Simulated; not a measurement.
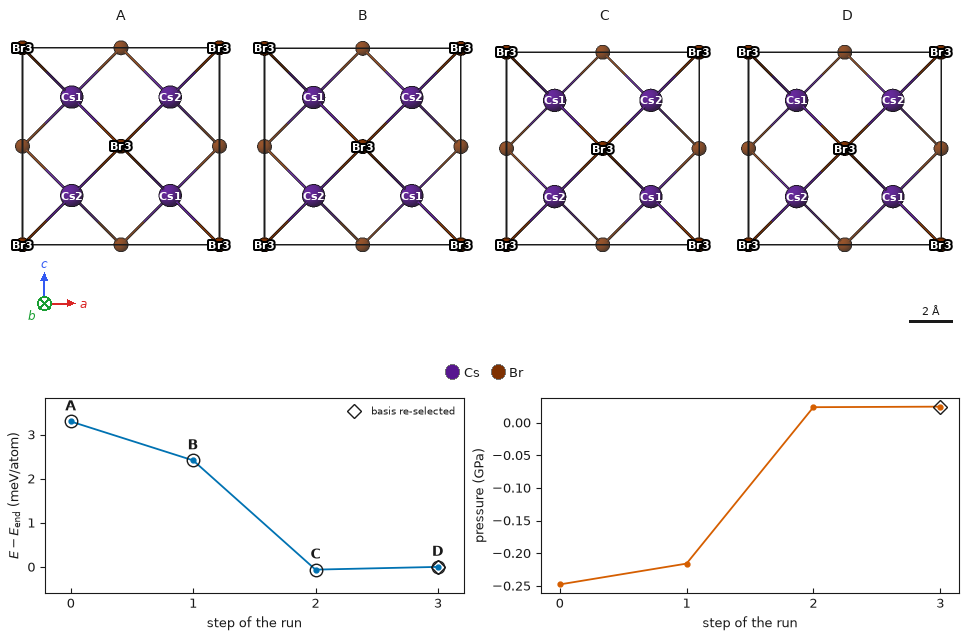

Frames of a relaxation of crystalline Cs2Br (a generated structure, set up in Fm-3m), marked on the history of the run. Style: ball-and-stick. Shown: the conventional cell (4 times the calculation's cell), along the b axis. Lengths and directions refer to the drawn axes.

These are results of an electronic-structure code, DFT PBE, scalar-relativistic, plane waves, PAW, not measurements.

The input:
```yaml
crystal:
  lattice:
    - [0.0, 4.65113377, 4.65113377]
    - [4.65113377, 0.0, 4.65113377]
    - [4.65113377, 4.65113377, 0.0]
  atoms:
    - { symbol: Cs, position: [0.75, 0.75, 0.75] }
    - { symbol: Cs, position: [0.25, 0.25, 0.25] }
    - { symbol: Br, position: [0.0, 0.0, 0.0] }
basis:
  ecutwfc: 420
kpoints:
  mp_grid: { grid: [10, 10, 10] }
hamiltonian:
  xc: pbe
scf:
  occupations: { method: gaussian, width: 0.1 }
output:
  forces: true
  stress: true
  eigenvalues: true
  write_density: true
  write_potential: true
  elf: true
  volumetric_format: npy
relax:
  adjacent_minimum: "off"
  f_tol: 0.01
  max_steps: 80
  cell: { stress_tol: 0.05 }
```

Launched with:
```bash
dft run input.yaml --threads 1 --pin off --max-ram 2048MiB --backend cpu --events-out ev --progress --plain --runs-dir out
```

Describe the path.

The atoms keep their places relative to the cell (all moves are under 0.005 Å). The volume changes by −6.6 %, with a = b = c 9.302 → 9.093 Å (−2.2 %). Among the contacts that change: Cs1–Br3 4.028 → 3.937 Å. The space group stays Fm-3m (No. 225). After 2 accepted moves (3 points after the start) the energy has fallen by 3.3 meV per atom. All forces vanish by symmetry, so only the cell relaxes. The pressure goes from −0.25 to 0.02 GPa. At 1 point the geometry stayed and the basis and grid were re-selected for the new cell (energy shift of 0.1 meV per atom at most each time). The run took 37 s on 1 thread of Arm Neoverse V2, on a shared host, peak memory 0.5 GiB. From step 0 to 1: volume −0.9 %, energy −0.9 meV per atom. From step 1 to 2: volume −5.7 %, energy −2.5 meV per atom. From step 2 to 3: energy +0.1 meV per atom.

```tsv
step	E − E(0), meV/atom	pressure, GPa	volume, Å³/atom	note
0	0.00	-0.25	67.079	
1	-0.88	-0.22	66.474	
2	-3.36	0.02	62.652	
3	-3.30	0.02	62.652	same geometry, new basis
```
